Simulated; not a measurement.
Redistribution: CH6O3Si + C2H8O2Si2 → CH6O4Si + C2H8OSi2

Gas-phase species: CH6O3Si `CO[SiH](O)O`, singlet; C2H8O2Si2 `C=C[SiH2][SiH](O)O`, singlet; CH6O4Si `CO[Si](O)(O)O`, singlet; C2H8OSi2 `C=C[SiH2][SiH2]O`, singlet. The partners trade H for OH; both sit on Si, so the bond types are kept.

Shapes, held fixed at every level: PBE0-D4/def2-TZVP. Flexible molecules stand in one conformer, not always the lowest. Programs: an electronic-structure code. Electronic energies: no zero-point or thermal term.

```
               level                   kind  ΔE (kJ/mol)  less CCSD(T)/CBS estimate
       HF/def2-TZVPP           Hartree–Fock         -6.0                       -4.3
  PBE0-D4/def2-TZVPP          global hybrid         -2.7                       -1.0
   B2PLYP/def2-TZVPP          double hybrid         +0.1                       +1.8
      MP2/def2-TZVPP    perturbation theory         +0.2                       +1.9
  CCSD(T)/def2-TZVPP  coupled cluster or CI         -1.5                       +0.2
     CCSD/def2-TZVPP  coupled cluster or CI         -2.6                       -0.9
CCSD(T)/CBS estimate  coupled cluster or CI         -1.7                        0.0
```

The highest level, CCSD(T)/CBS estimate, gives ΔE = -1.7 kJ/mol; the levels span -6.0 to +0.2. That is about zero within the method's error. They disagree on the sign: 2 of 7 are positive. The column of differences is taken from that level and isn't an error. No measured value is set beside it here. The CBS estimate extrapolates MP2 from def2-TZVPP and def2-QZVPP and adds CCSD(T) − MP2 in the triple-zeta set, cores frozen.

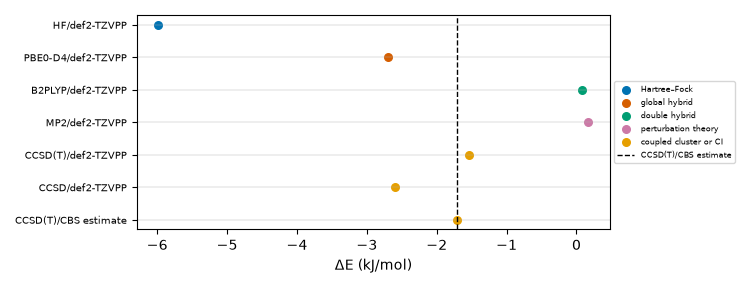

The values of the table, level by level.

Timing: 19 timed runs behind this (inputs of 11 to 14 atoms) took 2.6 s to 6 min of wall time each (median 7 s), on 2 to 4 threads of various AMD EPYC, Arm Neoverse and Intel Xeon processors (where recorded), plus one NVIDIA H100 GPU for 4 of the runs. Some hosts and some GPUs were shared with other jobs. The program was a development build.
